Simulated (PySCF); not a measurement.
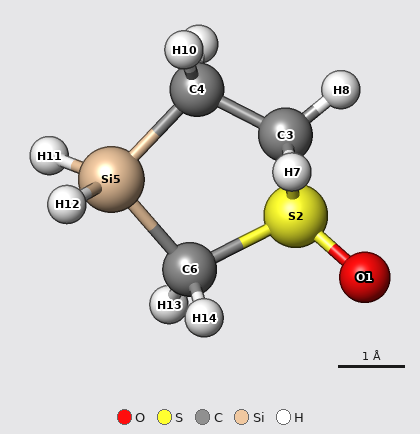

Figure 1. The structure as given in the input (ball-and-stick view, seen at an oblique angle; atoms are numbered from 1 in the order of the input).

# NMR shielding calculation, with input and output: C3H8OSSi

The run: NMR shielding calculation of C3H8OSSi. Method and program: GIAO PBE/pcSseg-1 NMR shielding, non-relativistic, gas phase (PySCF 2.14.0).

The geometry comes from this level: GFN2-xTB. Figures and captions count atoms from 1; the log counts them from 0 in places.

### Input file
```
{"job": {"kind": "nmr", "xc": "PBE", "basis": "pcSseg-1", "pop": false}, "charge": 0, "multiplicity": 1}
O     -2.261509     1.402043     0.964048
S     -1.557347     0.680197    -0.098342
C     -0.849876    -0.839494     0.696807
C      0.256711    -1.371865    -0.191168
Si     1.350313     0.117524    -0.668572
C      0.101092     1.487423    -0.264265
H     -0.490744    -0.534869     1.678689
H     -1.670312    -1.545557     0.825300
H     -0.183794    -1.825196    -1.080253
H      0.805686    -2.160965     0.322270
H      1.694069     0.103727    -2.090634
H      2.534088     0.223994     0.187504
H      0.002534     2.250446    -1.031163
H      0.290213     1.987228     0.682566
```

The first line tells a small driver script what to run in PySCF; the rest is the geometry in Å.

Hardware: 1 CPU thread, shared host.

Launch command:
```bash
OMP_NUM_THREADS=1 python <driver script> task.json out
```

### What the program printed
```
coarse grid: 12552 points
cycle   1  E = -881.0970764738  dE =  8.192e-01  |g| = 1.062e+00  |ddm| = 3.623e+00
cycle   2  E = -878.5239135694  dE =  2.573e+00  |g| = 3.232e+00  |ddm| = 8.179e+00
cycle   3  E = -881.1922221950  dE = -2.668e+00  |g| = 7.033e-01  |ddm| = 8.029e+00
cycle   4  E = -881.3067801963  dE = -1.146e-01  |g| = 2.844e-01  |ddm| = 1.149e+00
cycle   5  E = -881.3253400440  dE = -1.856e-02  |g| = 5.913e-02  |ddm| = 3.223e-01
cycle   6  E = -881.3262398524  dE = -8.998e-04  |g| = 2.368e-02  |ddm| = 9.945e-02
cycle   7  E = -881.3263624956  dE = -1.226e-04  |g| = 8.834e-03  |ddm| = 2.675e-02
cycle   8  E = -881.3263786811  dE = -1.619e-05  |g| = 2.606e-03  |ddm| = 9.530e-03
cycle   9  E = -881.3263801177  dE = -1.437e-06  |g| = 6.967e-04  |ddm| = 3.201e-03
final grid: 111480 points
cycle  10  E = -881.3909179071  dE =  1.935e-05  |g| = 1.934e-02  |ddm| = 3.406e-02
cycle  11  E = -881.3903785152  dE =  5.394e-04  |g| = 5.291e-02  |ddm| = 8.378e-02
cycle  12  E = -881.3909907408  dE = -6.122e-04  |g| = 7.084e-03  |ddm| = 7.005e-02
cycle  13  E = -881.3910006955  dE = -9.955e-06  |g| = 9.882e-04  |ddm| = 6.713e-03
cycle  14  E = -881.3910009789  dE = -2.834e-07  |g| = 1.616e-04  |ddm| = 1.835e-03
cycle  15  E = -881.3910009847  dE = -5.771e-09  |g| = 5.739e-05  |ddm| = 2.384e-04
cycle  16  E = -881.3910009854  dE = -7.722e-10  |g| = 1.715e-05  |ddm| = 7.191e-05
```

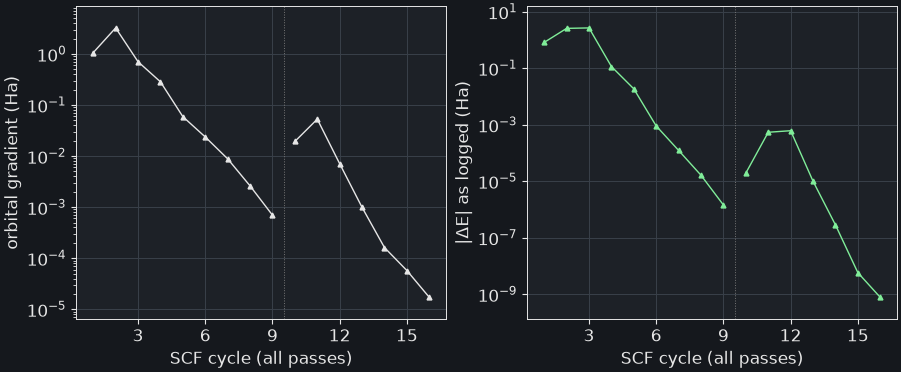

Figure 2. Convergence of the self-consistent field: orbital gradient and size of the energy change against the SCF cycle. The dotted line marks the change from a coarse to the final integration grid. The first 9 cycles use a coarse grid, the final grid takes over at cycle 10, and the field converges after 16 cycles in all.

```
converged SCF energy = -881.3910009854

GIAO shielding tensors (ppm)
atom      isotropic    diamagn.    paramagn.     s11        s22        s33       span
  0 O      215.976     394.384    -178.408     -5.700    261.980    391.649    397.349
  1 S      109.007    1052.667    -943.661    -56.942     50.679    333.283    390.226
  2 C      116.966     254.222    -137.257     76.995    111.448    162.455     85.460
  3 C      177.622     252.404     -74.782    160.812    178.138    193.916     33.104
  4 Si     371.794     880.586    -508.792    314.849    377.859    422.674    107.825
  5 C      138.308     258.035    -119.728     87.175    133.835    193.913    106.737
  6 H       29.197      32.422      -3.224     26.834     27.830     32.928      6.094
  7 H       28.263      30.724      -2.460     24.908     27.268     32.614      7.706
  8 H       30.598      30.302       0.297     26.158     28.028     37.609     11.451
  9 H       30.313      29.607       0.707     25.803     27.371     37.766     11.963
 10 H       27.106      28.530      -1.424     23.798     24.834     32.685      8.888
 11 H       26.904      28.760      -1.856     23.678     24.542     32.492      8.815
 12 H       28.787      30.489      -1.703     26.241     27.007     33.113      6.872
 13 H       29.832      31.799      -1.967     26.546     28.207     34.742      8.196
```

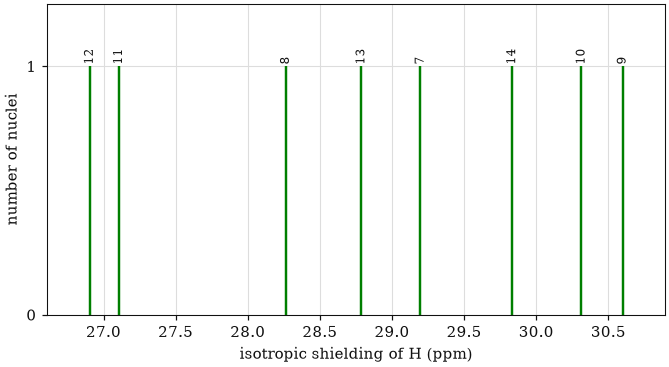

Figure 3. Isotropic shieldings of the hydrogen nuclei in this fixed geometry, labelled by atom number; shielding grows to the right, so chemical shift grows to the left. The least shielded is H12 (26.9 ppm), the most shielded H9 (30.6 ppm).

### Summary

| quantity | value |
| --- | --- |
| outcome | converged |
| total energy | −881.391001 hartree |
| HOMO | −5.21 eV |
| LUMO | −0.78 eV |
| dipole moment | 3.56 D |
| isotropic shielding, O | 216.0 ppm |
| isotropic shielding, S | 109.0 ppm |
| isotropic shielding, C | 117.0 to 177.6 ppm |
| isotropic shielding, Si | 371.8 ppm |
| isotropic shielding, H | 26.9 to 30.6 ppm |
| wall time | 22 s |
| peak memory | 0.65 GiB |

Hardware: one thread of AMD EPYC 7R13. The machine was shared with other jobs.
